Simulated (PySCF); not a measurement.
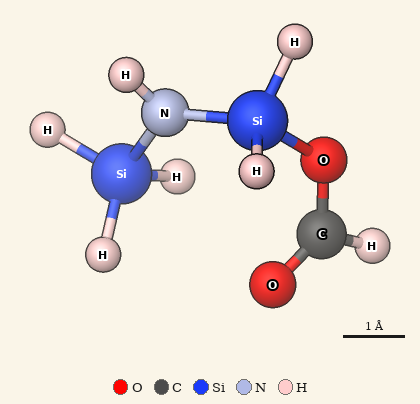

The structure as given in the input (ball-and-stick view, seen at a tilt). Bond lengths as drawn: C–H 1.11 Å, C–O 1.20 to 1.30 Å, H–N 1.01 Å, H–Si 1.46 to 1.47 Å, N–Si 1.72 to 1.75 Å and O–Si 1.67 Å.

Single-point calculation, with input and output: CH7NO2Si2

System: CH7NO2Si2.
Method: PBE0/def2-SVP single-point energy, IEF-PCM chloroform (PySCF 2.14.0).

The geometry comes from this level: GFN2-xTB.

**Input**
```
{"job": {"xc": "PBE0", "basis": "def2-SVP", "solvent": "chloroform", "kind": "sp"}, "charge": 0, "multiplicity": 1}
O     -1.656206     1.225289     0.663635
C     -1.940588     0.565425    -0.291936
O     -1.478074    -0.617752    -0.578136
Si    -0.375247    -1.457063     0.354625
N      1.135917    -0.643758     0.281398
Si     1.486294     1.063898     0.118099
H     -2.663032     0.902556    -1.060243
H     -0.345149    -2.696675    -0.407674
H     -0.919067    -1.578194     1.704402
H      1.918964    -1.205218     0.572545
H      1.067848     1.812916     1.298574
H      2.943334     1.090236    -0.044389
H      0.820619     1.538825    -1.094663
```

The first line tells a small driver script what to run in PySCF; the rest is the geometry in Å.

Launch command:
```bash
OMP_NUM_THREADS=1 python <driver script> task.json out
```

**The program's output**
```
coarse grid: 11912 points
cycle   1  E = -825.4224454830  dE =  7.807e-01  |g| = 9.273e-01  |ddm| = 3.571e+00
cycle   2  E = -825.1670009744  dE =  2.554e-01  |g| = 1.475e+00  |ddm| = 1.770e+00
cycle   3  E = -825.5791842659  dE = -4.122e-01  |g| = 2.056e-01  |ddm| = 1.173e+00
cycle   4  E = -825.5864902514  dE = -7.306e-03  |g| = 6.941e-02  |ddm| = 1.860e-01
cycle   5  E = -825.5873737621  dE = -8.835e-04  |g| = 8.173e-03  |ddm| = 5.201e-02
cycle   6  E = -825.5873888523  dE = -1.509e-05  |g| = 2.392e-03  |ddm| = 1.067e-02
cycle   7  E = -825.5873900950  dE = -1.243e-06  |g| = 5.593e-04  |ddm| = 2.486e-03
final grid: 106072 points
cycle   8  E = -825.6984298338  dE = -4.095e-06  |g| = 1.032e-02  |ddm| = 1.845e-02
cycle   9  E = -825.6984001210  dE =  2.971e-05  |g| = 1.620e-02  |ddm| = 1.857e-02
cycle  10  E = -825.6984496914  dE = -4.957e-05  |g| = 1.283e-03  |ddm| = 1.154e-02
cycle  11  E = -825.6984499986  dE = -3.072e-07  |g| = 1.273e-04  |ddm| = 9.394e-04
cycle  12  E = -825.6984500018  dE = -3.214e-09  |g| = 4.065e-05  |ddm| = 1.426e-04
cycle  13  E = -825.6984500021  dE = -3.176e-10  |g| = 1.699e-05  |ddm| = 4.603e-05
```

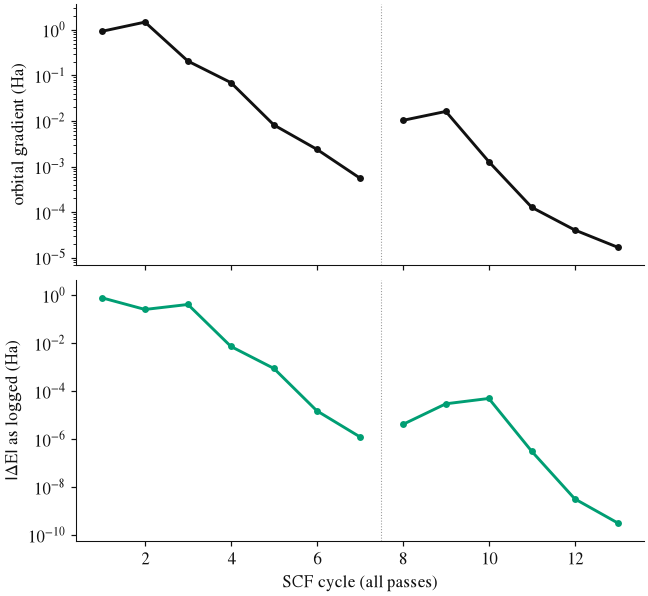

Convergence of the self-consistent field: orbital gradient and size of the energy change against the SCF cycle. The dotted line marks the change from a coarse to the final integration grid. The first 7 cycles use a coarse grid, the final grid takes over at cycle 8, and the field converges after 13 cycles in all.

```
converged SCF energy = -825.6984500021
```

**Summary**

- outcome: converged
- total energy: −825.698450 hartree
- HOMO: −7.40 eV
- LUMO: −0.05 eV
- dipole moment: 2.23 D
- hardware: 1 CPU thread, shared host
- wall time: 5.3 s
- peak memory: 0.67 GiB

Hardware: one thread of Arm Neoverse V1. The machine was shared with other jobs.
